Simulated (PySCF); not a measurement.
**How the numerical set-up moves the result for Sn2 (triplet)**

Which parts of the numerical set-up matter for Sn2 (triplet)? Each run edits the base script.

Method: method and basis as typed in the scripts; program: PySCF 2.14.0.

6 further runs of the same task are left out: 1 for a known fault of the program, 5 that didn't finish.

### Step 1. Starting geometry

Sn2 (triplet): 2 atoms, charge 0, spin multiplicity 3.

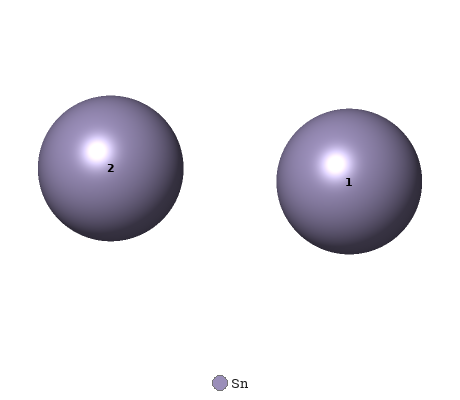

As it starts; tin purple; atoms are numbered from 1 in the order of the file.

### Step 2. Base script

Contents of input.py:

```python
from pyscf import gto, scf, mp

mol = gto.M(
    atom='Sn 0 0 0; Sn 0 0 2.565',
    basis='sbkjc',
    ecp={'Sn': 'sbkjc'},
    charge=0,
    spin=2,
    symmetry=True,
    verbose=4,
)
mf = scf.UHF(mol)
mf.kernel()
mp.MP2(mf).kernel()
mf.dip_moment()
print('orbital energies (hartree):', [e[max(0, n-3):n+3].round(4) for e, n in zip(mf.mo_energy, mol.nelec)])
```

Run with:

```sh
$ OMP_NUM_THREADS=1 python input.py
```

The log of this run is left out.

It gives: E(SCF) = -6.545860 Eh, 7 cycles, E(MP2) − E(SCF) = -0.04606 Eh, ⟨S²⟩ = 2.004, μ = 0.00 D (of the SCF density).

The bond length is a typed value, not an optimised one. The triplet is typed in the script; nothing here shows that it is the ground state.

### Step 3. Cartesian functions on

Variant 1 changes Cartesian functions: off → on.

input.py, as its differences from that of step 2:

```diff
@@ -9,2 +9,3 @@
     symmetry=True,
+    cart=True,
     verbose=4,
```

Run with:

```sh
$ OMP_NUM_THREADS=1 python input.py
```

The program printed, cut to the lines that bear on the results:

```text
[lines on the frontier levels of each cycle are left out]
WARN: This version does not support symmetry Dooh for cartesian GTO basis. Its subgroup D2h is used

PySCF version 2.14.0

[INPUT] verbose = 4
[INPUT] num. atoms = 2
[INPUT] num. electrons = 8
[INPUT] charge = 0
[INPUT] spin (= nelec alpha-beta = 2S) = 2
[INPUT] symmetry True subgroup None
[INPUT] Mole.unit = angstrom
[INPUT] Cartesian GTO integrals (6d 10f)
[INPUT] Symbol           X                Y                Z      unit          X                Y                Z       unit  Magmom
[INPUT]  1 Sn     0.000000000000   0.000000000000   0.000000000000 AA    0.000000000000   0.000000000000   0.000000000000 Bohr   0.0
[INPUT]  2 Sn     0.000000000000   0.000000000000   2.565000000000 AA    0.000000000000   0.000000000000   4.847147509509 Bohr   0.0

nuclear repulsion = 3.30091047747368
point group symmetry = Dooh, use subgroup D2h
symmetry origin: [0.         0.         2.42357375]
symmetry axis x: [1. 0. 0.]
symmetry axis y: [0. 1. 0.]
symmetry axis z: [0. 0. 1.]
num. orbitals of irrep Ag = 4
num. orbitals of irrep B2g = 2
num. orbitals of irrep B3g = 2
num. orbitals of irrep B1u = 4
num. orbitals of irrep B2u = 2
num. orbitals of irrep B3u = 2
number of shells = 8
number of NR pGTOs = 40
number of NR cGTOs = 16
basis = sbkjc
ecp = {'Sn': 'sbkjc'}

******** <class 'pyscf.scf.uhf_symm.SymAdaptedUHF'> ********
method = SymAdaptedUHF
initial guess = minao
damping factor = 0
level_shift factor = 0
DIIS = <class 'pyscf.scf.diis.CDIIS'>
diis_start_cycle = 1
diis_space = 8
diis_damp = 0
SCF conv_tol = 1e-09
SCF conv_tol_grad = None
SCF max_cycles = 50
direct_scf = True
direct_scf_tol = 1e-13
number electrons alpha = 5  beta = 3
Freeze 0 electrons in irreps []
    8 free electrons in irreps Ag B2g B3g B1u B2u B3u
Set gradient conv threshold to 3.16228e-05
init E= -6.11277104925733

cycle= 1 E= -6.53618052764914  delta_E= -0.423  |g|= 0.0666  |ddm|= 1.52
cycle= 2 E= -6.54531588987706  delta_E= -0.00914  |g|= 0.0153  |ddm|= 0.281
cycle= 3 E= -6.54582544285433  delta_E= -0.00051  |g|= 0.00355  |ddm|= 0.0859
cycle= 4 E= -6.54585886195673  delta_E= -3.34e-05  |g|= 0.000692  |ddm|= 0.0308
cycle= 5 E= -6.54586028459944  delta_E= -1.42e-06  |g|= 0.000131  |ddm|= 0.00774
cycle= 6 E= -6.54586033738836  delta_E= -5.28e-08  |g|= 1.1e-05  |ddm|= 0.00152
cycle= 7 E= -6.54586033777748  delta_E= -3.89e-10  |g|= 2.84e-06  |ddm|= 6.96e-05
Extra cycle  E= -6.54586033779852  delta_E= -2.1e-11  |g|= 1.34e-06  |ddm|= 1.34e-05
converged SCF energy = -6.54586033779852  <S^2> = 2.003545  2S+1 = 3.0023624

******** <class 'pyscf.mp.ump2.UMP2'> ********
nocc = (np.int64(5), np.int64(3)), nmo = (16, 16)
E(UMP2) = -6.5919235462975  E_corr = -0.0460632084989751
E(SCS-UMP2) = -6.59005253637258  E_corr = -0.0441921985740572
E_corr(same-spin) = -0.0127888287977456
E_corr(oppo-spin) = -0.0332743797012294
Dipole moment(X, Y, Z, Debye):  0.00000,  0.00000, -0.00000
orbital energies (hartree): [array([-0.2772, -0.2772, -0.2651, -0.0084, -0.0084,  0.0994]), array([-0.5992, -0.4197, -0.2457, -0.0248, -0.0248,  0.0585])]
```

Run time: 0.58 s. Hardware: 1 thread of Intel Xeon Gold 6455B, shared host.

This run: E(SCF) = -6.545860 Eh (no change), 7 cycles, E(MP2) − E(SCF) = -0.04606 Eh, ⟨S²⟩ = 2.004, μ = 0.00 D (of the SCF density).

### Step 4. Def2-svp

Variant 2 changes basis set: sbkjc → def2-svp. The core potential changes with it: totals don't compare.

input.py, as its differences from that of step 2:

```diff
@@ -4,4 +4,4 @@
     atom='Sn 0 0 0; Sn 0 0 2.565',
-    basis='sbkjc',
-    ecp={'Sn': 'sbkjc'},
+    basis='def2-svp',
+    ecp={'Sn': 'def2-svp'},
     charge=0,
```

Run with:

```sh
$ OMP_NUM_THREADS=1 python input.py
```

The program printed, cut to the lines that bear on the results:

```text
[lines on the frontier levels of each cycle are left out]
[... 4 set-up lines left out, the same as in an earlier log ...]
[INPUT] num. electrons = 44
[... 8 set-up lines left out, the same as in an earlier log ...]
nuclear repulsion = 99.852541943579
point group symmetry = Dooh
[... 4 set-up lines left out, the same as in an earlier log ...]
num. orbitals of irrep A1g = 10
num. orbitals of irrep E1gx = 6
num. orbitals of irrep E1gy = 6
num. orbitals of irrep A1u = 10
num. orbitals of irrep E1uy = 6
num. orbitals of irrep E1ux = 6
num. orbitals of irrep E2gx = 2
num. orbitals of irrep E2gy = 2
num. orbitals of irrep E2uy = 2
num. orbitals of irrep E2ux = 2
number of shells = 20
number of NR pGTOs = 122
number of NR cGTOs = 52
basis = def2-svp
ecp = {'Sn': 'def2-svp'}
[... 15 set-up lines left out, the same as in an earlier log ...]
number electrons alpha = 23  beta = 21
[... 1 set-up line left out, the same as in an earlier log ...]
    44 free electrons in irreps A1g E1gx E1gy A1u E1uy E1ux E2gx E2gy E2uy E2ux
[... 1 set-up line left out, the same as in an earlier log ...]
init E= -379.91327477364

cycle= 1 E= -425.84031385435  delta_E= -45.9  |g|= 1.35  |ddm|= 6.26
cycle= 2 E= -426.632138135767  delta_E= -0.792  |g|= 0.472  |ddm|= 3.77
cycle= 3 E= -426.694606827228  delta_E= -0.0625  |g|= 0.0255  |ddm|= 0.513
cycle= 4 E= -426.695686579384  delta_E= -0.00108  |g|= 0.00856  |ddm|= 0.108
cycle= 5 E= -426.695822540496  delta_E= -0.000136  |g|= 0.00161  |ddm|= 0.045
cycle= 6 E= -426.695826847953  delta_E= -4.31e-06  |g|= 0.000435  |ddm|= 0.00743
cycle= 7 E= -426.695827307031  delta_E= -4.59e-07  |g|= 8.88e-05  |ddm|= 0.00271
cycle= 8 E= -426.695827326466  delta_E= -1.94e-08  |g|= 2.05e-05  |ddm|= 0.000589
cycle= 9 E= -426.695827327549  delta_E= -1.08e-09  |g|= 3.94e-06  |ddm|= 0.000163
cycle= 10 E= -426.695827327591  delta_E= -4.23e-11  |g|= 1.01e-06  |ddm|= 3.23e-05
Extra cycle  E= -426.695827327594  delta_E= -3.18e-12  |g|= 4.85e-07  |ddm|= 4.72e-06
converged SCF energy = -426.695827327594  <S^2> = 2.0111008  2S+1 = 3.0073914

******** <class 'pyscf.mp.ump2.UMP2'> ********
nocc = (np.int64(23), np.int64(21)), nmo = (52, 52)
E(UMP2) = -426.881899138208  E_corr = -0.186071810613046
E(SCS-UMP2) = -426.869696324696  E_corr = -0.173868997101797
E_corr(same-spin) = -0.0570198180390663
E_corr(oppo-spin) = -0.12905199257398
Dipole moment(X, Y, Z, Debye):  0.00000,  0.00000, -0.00000
orbital energies (hartree): [array([-0.281 , -0.281 , -0.2626,  0.0042,  0.0042,  0.1277]), array([-0.5807, -0.4221, -0.251 , -0.0114, -0.0114,  0.0697])]
```

It took 0.95 s on 1 thread of Intel Xeon Gold 6455B, shared host.

Result: E(SCF) = -426.695827 Eh, 10 cycles, E(MP2) − E(SCF) = -0.18607 Eh, ⟨S²⟩ = 2.011, μ = 0.00 D (of the SCF density).

### Step 5. Side by side

```csv
run,E(SCF) (hartree),from base (eV),cycles,"gap, α spin (eV)",functions,after the SCF
base,-6.545860,0,7,6.99,16,MP2 correlation -1.253 eV
Cartesian functions on,-6.545860,0.0000,7,6.99,16,MP2 correlation -1.253 eV
def2-svp,-426.695827,not comparable,10,7.26,52,MP2 correlation -5.063 eV
```

Wall time on 1 thread of Intel Xeon Gold 6455B, shared host, start-up included: base 0.62 s; Cartesian functions on 0.58 s; def2-svp 0.95 s.

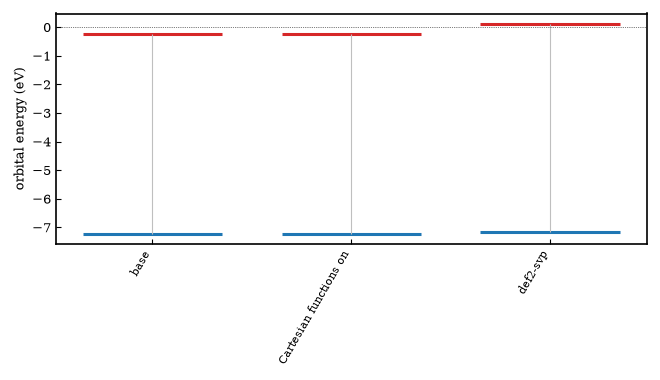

Highest filled (blue) and lowest empty (red) level of each run. Open-shell runs show the α spin alone.

**Reading.** The SCF energy stays the same, to the digits that matter, with Cartesian functions on. The basis has no d shells, so the Cartesian switch can't act.
